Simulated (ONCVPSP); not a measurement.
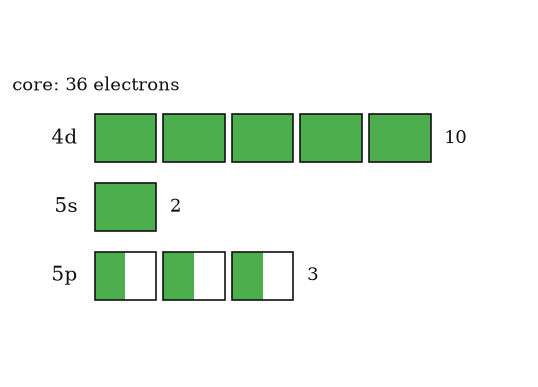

*The valence shells of the reference configuration: a box for each of the 2l + 1 orbitals, shaded by the share of the shell that is filled, with the electron count at the right.*

I: pseudopotential generation

- system: iodine (I, Z = 53), core [Kr], reference valence 4d10 5s2 5p3 (an ion of charge +2), valence charge 17.
- method: ONCV potential, PBE, fully relativistic, made with ONCVPSP 4.0.1

Input file:
```
# ATOM AND REFERENCE CONFIGURATION
# atsym  z   nc   nv     iexc    psfile
  I 53.00    8    3        4      upf
#
#   n    l    f
    1    0    2.00
    2    0    2.00
    2    1    6.00
    3    0    2.00
    3    1    6.00
    3    2   10.00
    4    0    2.00
    4    1    6.00
    4    2   10.00
    5    0    2.00
    5    1    3.00
#
# PSEUDOPOTENTIAL AND OPTIMIZATION
# lmax
    2
#
#   l,   rc,      ep,       ncon, nbas, qcut
    0    1.50    0.00    4    8    5.40
    1    2.05    0.00    4    9    3.30
    2    1.45    0.00    4    9    9.70
#
# LOCAL POTENTIAL
# lloc, lpopt,  rc(5),   dvloc0
    4    5    1.20    0.00
#
# VANDERBILT-KLEINMAN-BYLANDER PROJECTORs
# l, nproj, debl
    0    1    0.40
    1    2    2.60
    2    2    1.90
#
# MODEL CORE CHARGE
# icmod, fcfact, rcfact
    3    6.00    1.15
#
# LOG DERIVATIVE ANALYSIS
# epsh1, epsh2, depsh
   -4.00    5.00    0.02
#
# OUTPUT GRID
# rlmax, drl
    6.00    0.01
#
# TEST CONFIGURATIONS
# ncnf
    4
# nvcnf
#   n    l    f
    3
    4    2   10.00
    5    0    2.00
    5    1    5.00
#
    3
    4    2   10.00
    5    0    2.00
    5    1    4.00
#
    3
    4    2   10.00
    5    0    2.00
    5    1    2.00
#
    3
    4    2   10.00
    5    0    2.00
    5    1    1.00
#
```

Hardware: 1 CPU thread, shared host.

Launched with:
```bash
oncvpspr.x < I.dat > I.out
```

The program's output (extracts):
```
ONCVPSP  (Optimized Norm-Conservinng Vanderbilt PSeudopotential)
relativistic version 4.0.1

#   n    l    f        energy (Ha)
    1    0    2.00    -1.2120501D+03
    2    0    2.00    -1.8783990D+02
    2    1    6.00    -1.6530150D+02    -1.7628009D+02
    3    0    2.00    -3.8515239D+01
    3    1    6.00    -3.1671293D+01    -3.3737394D+01
    3    2   10.00    -2.2822546D+01    -2.3256981D+01
    4    0    2.00    -7.3799813D+00
    4    1    6.00    -5.3101207D+00    -5.7126479D+00
    4    2   10.00    -2.5664970D+00    -2.6297383D+00
    5    0    2.00    -1.3222575D+00
    5    1    3.00    -8.8474466D-01    -9.3221327D-01

Reference configufation results
  iterations    21
  all-electron total energy (Ha)   -7.11788450D+03

Begin loop to  construct optimized pseudo wave functions
and semi-local pseudopoentials for all angular momenta

Calculating optimized projector #   1

 for l=   0

    Fraction of norm inside rc  0.271062
    Optimizing pswf for qcut=   5.39 a_B^-1,  ecut=  14.52 Ha
    Residual kinetic energy error=  5.11D-04 Ha
 ERROR pspot:  first pseudo wave function has node,          program will stop
 ERROR pspot: try changing psp parameters for this l
```

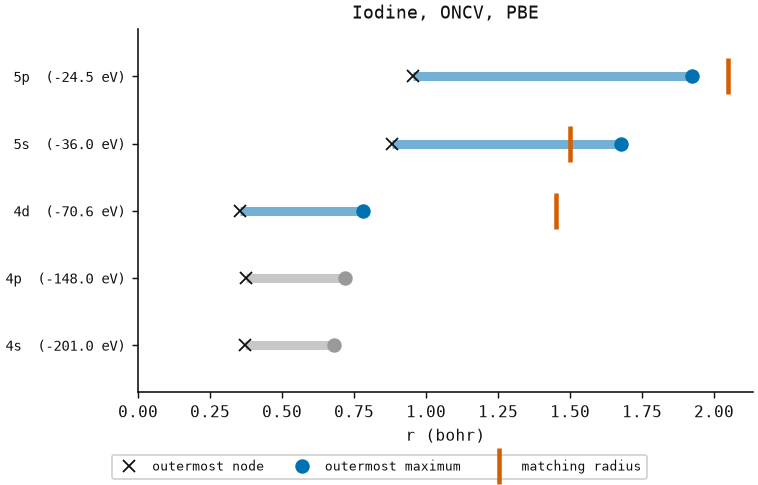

*Outer shells of the all-electron reference atom: each bar runs from the outermost node (or the nucleus) to the outermost maximum of u(r); the tick is the radius chosen for the pseudo-wave. Shells without a tick have no pseudo-wave of their own. Levels, nodes and maxima are from ld1.x, scalar-relativistic.*

- Radii against the shells: 4d: 1.45 bohr, outside the maximum; 5s: 1.50 bohr, between node and maximum; 5p: 2.05 bohr, outside the maximum.

Outcome:

- outcome: ended with an error

Diagnosis:

The generator stopped with the message “ERROR pspot: first pseudo wave function has node, program will stop”. In words: the optimised pseudo-wave of the first projector has a node, so the radial equation cannot be inverted for a potential. It was at work on the s channel when it stopped.

The ONCVPSP run behind this lasted 0.21 s of wall time on one thread (processor not recorded).
